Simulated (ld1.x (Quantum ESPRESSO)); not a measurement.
# Terbium: generating and testing an ultrasoft potential

Aim: build the potential from the settings below, then test how well it stands in for the atom: other configurations, scattering, ghost states and the plane-wave cutoff that it needs.

The numbers are computed with ld1.x (Quantum ESPRESSO) 7.5 (PBEsol, scalar-relativistic, spin-unpolarised reference atom).

## 1. Starting point

Typed settings, in words:

```
element                 : terbium (Tb, Z = 65)
type                    : ultrasoft
frozen core             : [Kr] 4d10
valence charge          : 19
reference configuration : 4f9 5s2 5p6 5d0 6s1.75 6p0.25
partial waves           : 5s (bound): rcut 1.75, rcutus 2.35 bohr; 6s (bound): rcut 1.75, rcutus 2.35 bohr; 5p (bound): rcut 2.25, rcutus 2.40 bohr; 6p (bound): rcut 2.25, rcutus 2.40 bohr; 5d (bound, empty): rcut 2.90, rcutus 3.90 bohr; 5d channel at 1.4 Ry: rcut 2.90, rcutus 3.90 bohr; 4f (bound): rcut 1.10, rcutus 1.45 bohr; 4f channel at 0.3 Ry: rcut 1.10, rcutus 1.45 bohr
local potential         : all-electron potential smoothed inside 2.95 bohr (lloc = -2)
core correction         : a·sin(br)/r model core inside 1.66 bohr
augmentation charge     : PSQ, inside the norm-conserving radii
```

The nodes and maxima of the atom's own shells, from an earlier all-electron run, set the scale for the radii.

All-electron outer shells of the reference configuration (PBEsol, scalar-relativistic, ld1.x):

```json
{"shell": "4p", "level (eV)": "-280.42", "outermost node (bohr)": "0.28", "outermost maximum (bohr)": "0.53"}
{"shell": "4d", "level (eV)": "-147.16", "outermost node (bohr)": "0.26", "outermost maximum (bohr)": "0.55"}
{"shell": "5s", "level (eV)": "-47.90", "outermost node (bohr)": "0.64", "outermost maximum (bohr)": "1.18"}
{"shell": "5p", "level (eV)": "-25.23", "outermost node (bohr)": "0.69", "outermost maximum (bohr)": "1.35"}
{"shell": "6s", "level (eV)": "-3.93", "outermost node (bohr)": "1.60", "outermost maximum (bohr)": "3.49"}
{"shell": "4f", "level (eV)": "-3.43", "outermost node (bohr)": "–", "outermost maximum (bohr)": "0.56"}
{"shell": "5d", "level (eV)": "-1.59", "outermost node (bohr)": "0.78", "outermost maximum (bohr)": "2.12"}
{"shell": "6p", "level (eV)": "-1.33", "outermost node (bohr)": "1.95", "outermost maximum (bohr)": "4.77"}
```

## 2. Generation

Input file Tb.in:

```
 &input
   title='Tb', zed=65., rel=1, dft='PBESOL', iswitch=3,
   config='[Xe] 4f9 5d0 6s1.75 6p0.25',
   nld=4, rlderiv=4.25, eminld=-6.0, emaxld=5.0, deld=0.02
 /
 &inputp
   pseudotype=3, tm=.true., lloc=-2, rcloc=2.95,
   nlcc=.true., rcore=1.66,
   which_augfun='PSQ', rmatch_augfun_nc=.true.,
   file_pseudopw='Tb.UPF', file_wfcaegen='ae.wfc', file_wfcncgen='nc.wfc', file_beta='beta', file_chi='chi', file_wfcusgen='us.wfc'
 /
8
5S  1  0   2.00   0.00  1.75  2.35  0.0
6S  2  0   1.75   0.00  1.75  2.35  0.0
5P  2  1   6.00   0.00  2.25  2.40  0.0
6P  3  1   0.25   0.00  2.25  2.40  0.0
5D  3  2   0.00   0.00  2.90  3.90  0.0
5D  3  2   0.00   1.40  2.90  3.90  0.0
4F  4  3   9.00   0.00  1.10  1.45  0.0
4F  4  3   0.00   0.30  1.10  1.45  0.0
 &test
   configts(1)='4f9 5s2 5p6 5d0 6s1.75 6p0.25'
 /
```

Command:

```sh
ld1.x < Tb.in > Tb.out
```

The output, Tb.out (without the banner and most projector matrices):

```text
     Program LD1 v.7.5
     --------------------------- All-electron run ----------------------------

     Tb
     scalar relativistic calculation

     atomic number is 65.00
     dft =PBESOL   lsd =0 sic =0 latt =0  beta=0.20 tr2=1.0E-14
     Exchange-correlation= PBESOL
                           (   1   4  10   8   0   0   0)
     mesh =1263 r(mesh) =  99.54529 a.u. xmin = -7.00 dx = 0.01250
     1 Ry =  13.60569312 eV, c = 137.03599908

     n l     nl                  e(Ry)          e(Ha)          e(eV)
     1 0     1S 1( 2.00)     -3810.2618     -1905.1309    -51841.2522
     2 0     2S 1( 2.00)      -631.6629      -315.8315     -8594.2120
     2 1     2P 1( 6.00)      -561.3344      -280.6672     -7637.3430
     3 0     3S 1( 2.00)      -140.1026       -70.0513     -1906.1935
     3 1     3P 1( 6.00)      -118.4182       -59.2091     -1611.1612
     4 0     4S 1( 2.00)       -27.7494       -13.8747      -377.5495
     4 1     4P 1( 6.00)       -20.6102       -10.3051      -280.4166
     3 2     3D 1(10.00)       -90.1606       -45.0803     -1226.6978
     5 0     5S 1( 2.00)        -3.5204        -1.7602       -47.8977
     5 1     5P 1( 6.00)        -1.8541        -0.9271       -25.2270
     4 2     4D 1(10.00)       -10.8161        -5.4081      -147.1610
     4 3     4F 1( 9.00)        -0.2524        -0.1262        -3.4347
     5 2     5D 1( 0.00)        -0.1165        -0.0583        -1.5853
     6 0     6S 1( 1.75)        -0.2890        -0.1445        -3.9315
     6 1     6P 1( 0.25)        -0.0977        -0.0489        -1.3297

     final scf error:  5.5E-15 reached in  33 iterations

     Etot =  -23409.982397 Ry,  -11704.991198 Ha, -318509.036505 eV

     Ekin =   25196.509903 Ry,   12598.254952 Ha,  342815.981515 eV
     Encl =  -57219.532958 Ry,  -28609.766479 Ha, -778511.406073 eV
     Eh   =    9116.875886 Ry,    4558.437943 Ha,  124041.415552 eV
     Exc  =    -503.835228 Ry,    -251.917614 Ha,   -6855.027499 eV

     normalization and overlap integrals

     s(1S/1S) =  1.000000  <r> =   0.0215  <r2> =    0.0006  r(max) =   0.0136
     s(2S/2S) =  1.000000  <r> =   0.0915  <r2> =    0.0099  r(max) =   0.0772
     s(2P/2P) =  1.000000  <r> =   0.0809  <r2> =    0.0080  r(max) =   0.0632
     s(3S/3S) =  1.000000  <r> =   0.2395  <r2> =    0.0655  r(max) =   0.2205
     s(3P/3P) =  1.000000  <r> =   0.2382  <r2> =    0.0657  r(max) =   0.2150
     s(4S/4S) =  1.000000  <r> =   0.5416  <r2> =    0.3311  r(max) =   0.5031
     s(4P/4P) =  1.000000  <r> =   0.5738  <r2> =    0.3746  r(max) =   0.5289
     s(3D/3D) =  1.000000  <r> =   0.2166  <r2> =    0.0551  r(max) =   0.1761
     s(5S/5S) =  1.000000  <r> =   1.3262  <r2> =    1.9818  r(max) =   1.1772
     s(5P/5P) =  1.000000  <r> =   1.5724  <r2> =    2.8195  r(max) =   1.3507
     s(4D/4D) =  1.000000  <r> =   0.6240  <r2> =    0.4521  r(max) =   0.5491
     s(4F/4F) =  1.000000  <r> =   0.9087  <r2> =    1.1577  r(max) =   0.5561
     s(5D/5D) =  1.000000  <r> =   3.3497  <r2> =   14.3449  r(max) =   2.1183
     s(6S/6S) =  1.000000  <r> =   4.1238  <r2> =   19.3550  r(max) =   3.4925
     s(6P/6P) =  1.000000  <r> =   5.8544  <r2> =   39.6055  r(max) =   4.7737

     ------------------------ End of All-electron run ------------------------

     --------------------- Generating US pseudopotential ---------------------

      Generating local potential from pseudized AE potential:
      Matching radius rcloc =   2.9500
      Enforcing V''(0)=0 (lloc=-2)

      Local pseudo, rcloc= 2.932 Estimated cut-off energy=     4.02 Ry

      Computing core charge for nlcc:

       r > 1.67 : true rho core
       r < 1.67 : rho core = a sin(br)/r    a=   0.19  b=   1.73

      Integrated core pseudo-charge :   0.21
      Wfc-us  5S rcutus= 2.341  Estimated cut-off energy=    10.29 Ry
      Wfc-us  6S rcutus= 2.341  Estimated cut-off energy=    20.93 Ry
      Wfc-us  5P rcutus= 2.400  Estimated cut-off energy=    14.70 Ry
      Wfc-us  6P rcutus= 2.400  Estimated cut-off energy=    26.83 Ry
      Wfc-us  5D rcutus= 3.860  Estimated cut-off energy=     7.70 Ry
      Wfc-us  5D rcutus= 3.860  Estimated cut-off energy=     7.63 Ry
      Wfc-us  4F rcutus= 1.456  Estimated cut-off energy=    75.02 Ry
      Wfc-us  4F rcutus= 1.456  Estimated cut-off energy=    86.63 Ry

     Q pseudized with Bessel functions
     Expected ecutrho=     461.7799 due to l1=  3   l2=  3

     ------------------- End of pseudopotential generation -------------------

     [... the all-electron block is printed once more ...]


     Computing logarithmic derivative in   4.23923
     Computing logarithmic derivative in   4.23923
     Computing the partial wave expansion
     R is outside the sphere for l=    0 j= 0.00
     R is outside the sphere for l=    0 j= 0.00
     R is outside the sphere for l=    1 j= 0.00
     R is outside the sphere for l=    1 j= 0.00
     R is outside the sphere for l=    2 j= 0.00
     R is outside the sphere for l=    2 j= 0.00
     R is outside the sphere for l=    3 j= 0.00
     R is outside the sphere for l=    3 j= 0.00

     ---------------------- Testing the pseudopotential ----------------------

     Tb
     scalar relativistic calculation

     atomic number is 65.00   valence charge is 19.00
     dft =PBESOL   lsd =0 sic =0 latt =0  beta=0.20 tr2=1.0E-14
     mesh =1263 r(mesh) =  99.54529 xmin = -7.00 dx = 0.01250

     n l     nl             e AE (Ry)        e PS (Ry)    De AE-PS (Ry)
     4 3     4F   1( 9.00)       -0.25244       -0.25241       -0.00003
     1 0     5S   1( 2.00)       -3.52042       -3.52039       -0.00003
     2 1     5P   1( 6.00)       -1.85415       -1.85413       -0.00002
     3 2     5D   1( 0.00)       -0.11651       -0.11651       -0.00001
     2 0     6S   1( 1.75)       -0.28896       -0.28895       -0.00000
     3 1     6P   1( 0.25)       -0.09773       -0.09773       -0.00000

     eps = 4.6E-15  iter = 11

     Etot =  -23409.982397 Ry,  -11704.991198 Ha, -318509.036505 eV
     Etotps =  -257.835970 Ry,    -128.917985 Ha,   -3508.037080 eV

     Ekin =      62.375209 Ry,      31.187604 Ha,     848.657951 eV
     Encl =    -492.853315 Ry,    -246.426657 Ha,   -6705.610957 eV
     Ehrt =     244.738381 Ry,     122.369190 Ha,    3329.835307 eV
     Ecxc =     -26.616359 Ry,     -13.308179 Ha,    -362.134008 eV
     (Ecc =      -0.089640 Ry,      -0.044820 Ha,      -1.219617 eV)
     Epseu=     -45.479886 Ry,     -22.739943 Ha,    -618.785372 eV

     ---------------------- End of pseudopotential test ----------------------
```

It took 2.3 s on 1 thread of Neoverse-V1, shared host. (Generation and the later configuration tests together.)

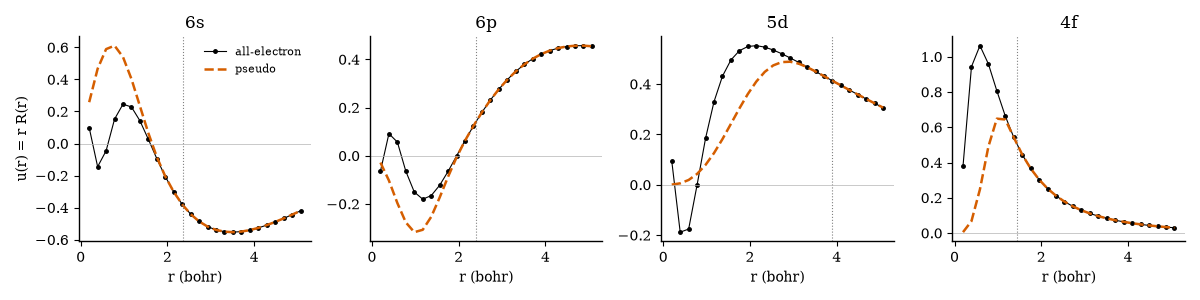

Bound waves of the atom and their pseudo partners (6s, 6p, 5d, 4f), with the matching radii dotted. The curves join 26 sampled radii, too few to resolve the innermost nodes.

## 3. Transferability test

Input file Tb.test.in:

```
 &input
   title='Tb', zed=65., rel=1, dft='PBESOL', iswitch=2,
   config='[Xe] 4f9 5d0 6s1.75 6p0.25'
 /
 &test
   file_pseudo='Tb.UPF', nconf=8,
   configts(1)='4f9 5s2 5p6 5d0 6s1.75 6p0.25',
   configts(2)='4f9 5s2 5p6 5d0 6s2 6p0',
   configts(3)='4f9 5s2 5p6 5d0 6s1 6p0',
   configts(4)='4f9 5s2 5p6 5d0 6s0 6p0',
   configts(5)='4f8 5s2 5p6 5d0 6s0 6p0',
   configts(6)='4f9 5s1 5p6 5d0 6s2 6p0',
   configts(7)='4f10 5s2 5p6 5d0 6s0 6p0',
   configts(8)='4f7 5s2 5p6 5d0 6s0 6p0'
 /
```

Command:

```sh
ld1.x < Tb.test.in > Tb.test.out
```

Tb.test.out, the pseudopotential blocks:

```text
     ---------------------- Testing the pseudopotential ----------------------

     Tb
     scalar relativistic calculation

     atomic number is 65.00   valence charge is 19.00
     dft =PBESOL   lsd =0 sic =0 latt =0  beta=0.20 tr2=1.0E-14
     mesh =1263 r(mesh) =  99.54529 xmin = -7.00 dx = 0.01250

     n l     nl             e AE (Ry)        e PS (Ry)    De AE-PS (Ry)
     4 3     4F   1( 9.00)       -0.25244       -0.25241       -0.00003
     1 0     5S   1( 2.00)       -3.52042       -3.52039       -0.00003
     2 1     5P   1( 6.00)       -1.85415       -1.85413       -0.00002
     3 2     5D   1( 0.00)       -0.11651       -0.11651       -0.00001
     2 0     6S   1( 1.75)       -0.28896       -0.28895       -0.00000
     3 1     6P   1( 0.25)       -0.09773       -0.09773       -0.00000

     eps = 9.8E-15  iter = 10

     Etot =  -23409.982397 Ry,  -11704.991198 Ha, -318509.036505 eV
     Etotps =  -257.835973 Ry,    -128.917987 Ha,   -3508.037129 eV

     Ekin =      62.375206 Ry,      31.187603 Ha,     848.657914 eV
     Encl =    -492.853316 Ry,    -246.426658 Ha,   -6705.610969 eV
     Ehrt =     244.738382 Ry,     122.369191 Ha,    3329.835318 eV
     Ecxc =     -26.616359 Ry,     -13.308179 Ha,    -362.134008 eV
     (Ecc =      -0.089640 Ry,      -0.044820 Ha,      -1.219617 eV)
     Epseu=     -45.479887 Ry,     -22.739943 Ha,    -618.785383 eV

     ---------------------- End of pseudopotential test ----------------------

     ---------------------- Testing the pseudopotential ----------------------

     Tb
     [...]
     n l     nl             e AE (Ry)        e PS (Ry)    De AE-PS (Ry)
     4 3     4F   1( 9.00)       -0.22576       -0.22470       -0.00105
     1 0     5S   1( 2.00)       -3.49275       -3.49297        0.00023
     2 1     5P   1( 6.00)       -1.82673       -1.82699        0.00026
     3 2     5D   1( 0.00)       -0.09690       -0.09705        0.00015
     2 0     6S   1( 2.00)       -0.27360       -0.27363        0.00003
     3 1     6P   1( 0.00)       -0.08480       -0.08483        0.00003

     eps = 2.4E-15  iter = 13

     Etot =  -23410.029872 Ry,  -11705.014936 Ha, -318509.682433 eV
     Etotps =  -257.883461 Ry,    -128.941730 Ha,   -3508.683227 eV
     dEtot_ae =      -0.047475 Ry
     dEtot_ps =      -0.047487 Ry,   Delta E=       0.000013 Ry

     [...]
     ---------------------- End of pseudopotential test ----------------------

     ---------------------- Testing the pseudopotential ----------------------

     Tb
     [...]
     n l     nl             e AE (Ry)        e PS (Ry)    De AE-PS (Ry)
     4 3     4F   1( 9.00)       -0.69342       -0.69220       -0.00122
     1 0     5S   1( 2.00)       -3.96553       -3.96512       -0.00041
     2 1     5P   1( 6.00)       -2.29830       -2.29755       -0.00075
     3 2     5D   1( 0.00)       -0.51242       -0.51224       -0.00018
     2 0     6S   1( 1.00)       -0.64166       -0.64159       -0.00007
     3 1     6P   1( 0.00)       -0.39401       -0.39425        0.00023

     eps = 9.4E-15  iter = 14

     Etot =  -23409.575763 Ry,  -11704.787881 Ha, -318503.503969 eV
     Etotps =  -257.429168 Ry,    -128.714584 Ha,   -3502.502266 eV
     dEtot_ae =       0.406634 Ry
     dEtot_ps =       0.406805 Ry,   Delta E=      -0.000171 Ry

     [...]
     ---------------------- End of pseudopotential test ----------------------

     ---------------------- Testing the pseudopotential ----------------------

     Tb
     [...]
     n l     nl             e AE (Ry)        e PS (Ry)    De AE-PS (Ry)
     4 3     4F   1( 9.00)       -1.23856       -1.23894        0.00038
     1 0     5S   1( 2.00)       -4.51730       -4.51603       -0.00128
     2 1     5P   1( 6.00)       -2.84570       -2.84358       -0.00213
     3 2     5D   1( 0.00)       -0.99389       -0.99286       -0.00103
     2 0     6S   1( 0.00)       -1.04021       -1.03978       -0.00043
     3 1     6P   1( 0.00)       -0.72765       -0.72812        0.00047

     eps = 6.3E-15  iter = 10

     Etot =  -23408.736860 Ry,  -11704.368430 Ha, -318492.090118 eV
     Etotps =  -256.590165 Ry,    -128.295083 Ha,   -3491.087049 eV
     dEtot_ae =       1.245536 Ry
     dEtot_ps =       1.245808 Ry,   Delta E=      -0.000271 Ry

     [...]
     ---------------------- End of pseudopotential test ----------------------
```

4 tests gave no usable energy difference (4f8 5s2 5p6 5d0 6s0 6p0; 4f9 5s1 5p6 5d0 6s2 6p0; 4f10 5s2 5p6 5d0 6s0 6p0; 4f7 5s2 5p6 5d0 6s0 6p0); the test run stopped with "negative rho".

The tests as a table, with energies relative to 4f9 5s2 5p6 5d0 6s1.75 6p0.25.

| valence configuration | charge | ΔE all-electron (eV) | error AE − PS (meV) |
| --- | --- | --- | --- |
| 4f9 5s2 5p6 5d0 6s2 6p0 | 0 | -0.646 | +0.2 |
| 4f9 5s2 5p6 5d0 6s1 6p0 | +1 | 5.533 | -2.3 |
| 4f9 5s2 5p6 5d0 6s0 6p0 | +2 | 16.946 | -3.7 |

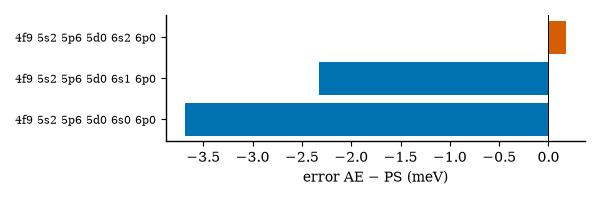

Error of the potential in each test configuration.

## 4. Logarithmic derivatives

Taken from the files of the generation run. The phase is arctan(r·u′/u) with u = r·R, unwrapped, with energies in Ry. A pole is an energy at which the radial function vanishes at the test radius. The pseudo phase is shifted by a multiple of π to meet the all-electron one at the reference energy. Levels narrower than the energy grid can be missing from the poles. The last column is the largest difference on the grid between −1 and +1 Ry.

| channel | radius (bohr) | reference (Ry) | poles AE | poles PS | window around the reference with phases within 0.05 rad (Ry) | largest difference near zero (rad) |
| --- | --- | --- | --- | --- | --- | --- |
| s | 4.24 | -0.29 | -3.52, 0.32, 3.54 | -3.52, 0.32, 3.53 | the whole range | 0.000 |
| p | 4.24 | -0.10 | -1.84, 0.98, 4.43 | -1.84, 0.98, 4.43 | the whole range | 0.000 |
| d | 4.24 | -0.12 | 0.09, 2.28 | 0.09, 2.17, 4.32 | below 2.4 | 0.007 |
| f | 4.24 | -0.25 | -0.25, 1.68, 4.35 | -0.25, 1.69, 4.61 | below 2.5 | 0.001 |

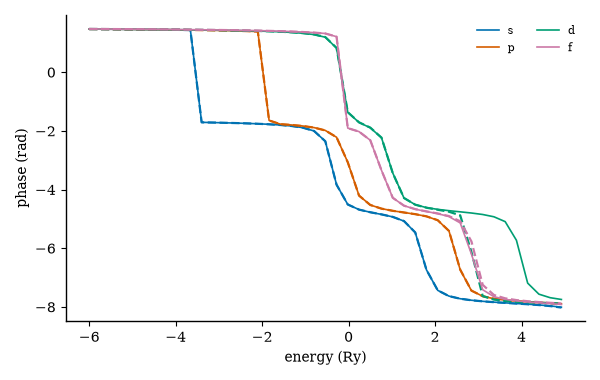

All-electron (solid) and pseudo (dashed) phases against energy.

## 5. Plane-wave convergence, by spherical Bessel functions

This step uses the generator's waves and projectors in a separate script. Basis: spherical Bessel functions vanishing at 20 bohr, q² up to the cutoff; potential fixed at the reference.

All-electron valence levels (Ry): 5s -3.5204, 6s -0.2890, 5p -1.8541, 6p -0.0977, 5d -0.1165, 4f -0.2524. The lowest levels of each channel (Ry) by cutoff; the last column sums, over occupied levels, occupation times the distance from the level at 400 Ry. A positive value at high cutoff is not a bound level.

```csv
cutoff (Ry),s #1,s #2,p #1,p #2,d #1,f #1,Σ f·Δε (mRy)
8,-3.5146,-0.2614,-1.8214,-0.0836,-0.1164,0.0849,3296.2
12,-3.5200,-0.2805,-1.8514,-0.0894,-0.1165,0.0849,3070.2
21,-3.5204,-0.2888,-1.8539,-0.0974,-0.1165,0.0848,3037.7
30,-3.5204,-0.2889,-1.8541,-0.0976,-0.1165,0.0847,3035.0
45,-3.5204,-0.2889,-1.8541,-0.0977,-0.1165,-0.1917,546.9
55,-3.5204,-0.2890,-1.8541,-0.0977,-0.1165,-0.2421,93.6
80,-3.5204,-0.2890,-1.8542,-0.0977,-0.1165,-0.2514,9.7
100,-3.5204,-0.2890,-1.8542,-0.0977,-0.1165,-0.2523,1.8
140,-3.5204,-0.2890,-1.8542,-0.0977,-0.1165,-0.2524,0.6
180,-3.5204,-0.2890,-1.8542,-0.0977,-0.1165,-0.2525,0.3
400,-3.5204,-0.2890,-1.8542,-0.0977,-0.1165,-0.2525,0.0
```

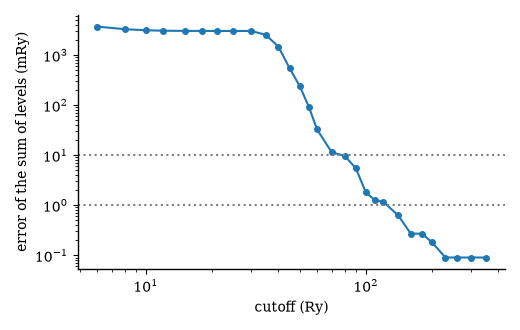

Occupation-weighted error of the valence levels against the cutoff; the dotted lines mark 10 and 1 mRy.

The sum stays within 10 mRy from 80 Ry and within 1 mRy from 140 Ry. The sum leaves out empty levels, which can need more. Ghost test: no level below the all-electron spectrum of its channel (s, p, d, f tested).

## 6. What came out

| quantity | value |
| --- | --- |
| cutoffs for 10 and 1 mRy, occupied levels | 80 Ry and 140 Ry |
| bound ghosts | none found |
| largest test error (AE − PS) | -3.7 meV, for 4f9 5s2 5p6 5d0 6s0 6p0 (4 tests unsolved) |
| largest phase difference near zero energy, channels read | 0.007 rad |
| lowest eigenvalue of the overlap (Bessel basis) | 0.097 (s) |
| density cutoff estimated by the generator | 462 Ry |

What this shows: By total energies transferability is very good where solved: the largest error is 3.7 meV on 16.9 eV, for 4f9 5s2 5p6 5d0 6s0 6p0. The test run broke off, so later configurations gave nothing; the verdict rests on few tests. By its cutoff, 80 Ry for the looser tolerance, it is hard. The slowest occupied level is 4f: taken alone it needs 90 Ry to come within 1 mRy, against 21 Ry for 6p. It is free of bound ghosts as far as tested. Near zero energy the phases of the channels with partial waves agree within 0.007 rad. These are tests on the free atom; a crystal test is still owed.
